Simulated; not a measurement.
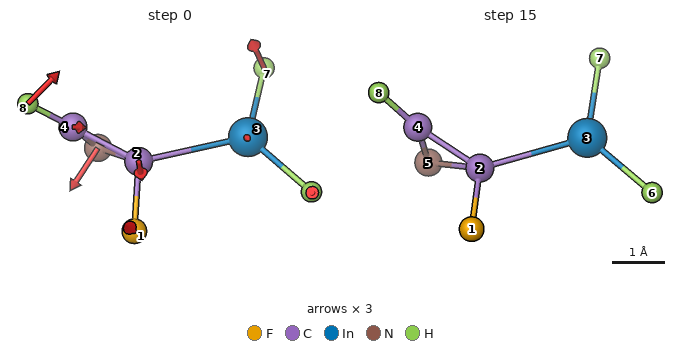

The structure of C2H3FInN before (left) and after (right) a relaxation, at one scale. The red arrows give the displacements, magnified 3 times.

Style: ball-and-stick. Shown at a tilt.

The start comes from GFN2-xTB.

The calculation used an electronic-structure code, RKS PBE0-D4/def2-TZVP.

Input
```yaml
crystal:
  periodic: [false, false, false]
  atoms:
    - {symbol: F, position_ang: [0.227340, -1.392030, -1.211550]}
    - {symbol: C, position_ang: [-0.284650, -0.433370, -0.317760]}
    - {symbol: In, position_ang: [1.371750, 0.318190, 0.890500]}
    - {symbol: C, position_ang: [-1.680110, -0.127810, -0.487620]}
    - {symbol: N, position_ang: [-0.935490, 0.722740, -1.032420]}
    - {symbol: H, position_ang: [2.861190, -0.547290, 0.925560]}
    - {symbol: H, position_ang: [1.141810, 1.870850, 1.606950]}
    - {symbol: H, position_ang: [-2.701830, -0.411270, -0.373670]}
basis:
  gaussian: {orbitals: def2-TZVP}
hamiltonian: {xc: pbe0, dispersion: d4}
relax: {f_tol: 0.005, max_steps: 150}
```

Launched with:
```bash
dft run in.yaml --threads 4 --pin off --events-out ev --progress --plain --max-ram 10444MiB
```

### What changed between the two?

After 13 accepted moves (15 points after the start) the energy has fallen by 3.28 kcal/mol. The largest force component goes from 1.3 to 0.0031 eV/Å. The line search rejected the trial steps at points 7, 9 of the run, counted from 0. The largest moves after the best rigid fit, 0.34 Å, are those of N5 and H7. By element the largest moves are N 0.34 Å, H 0.33 Å, F 0.19 Å, C 0.19 Å, In 0.05 Å. Some distances before and after: C2–In3 2.184 → 2.164 Å, F1–C2 1.407 → 1.388 Å, C4–H8 1.066 → 1.083 Å, In3–H6 1.723 → 1.715 Å. Among the angles between lasting bonds that change: In3–C2–N5 109.0° → 121.1°, In3–C2–C4 136.7° → 129.8°, F1–C2–In3 108.1° → 113.6°.

Timing: the PBE0-D4/def2-TZVP relaxation behind this (8 atoms in its input) took 53 s (wall time) on 4 threads of Arm Neoverse V2. The host was shared, and the program was a development build.
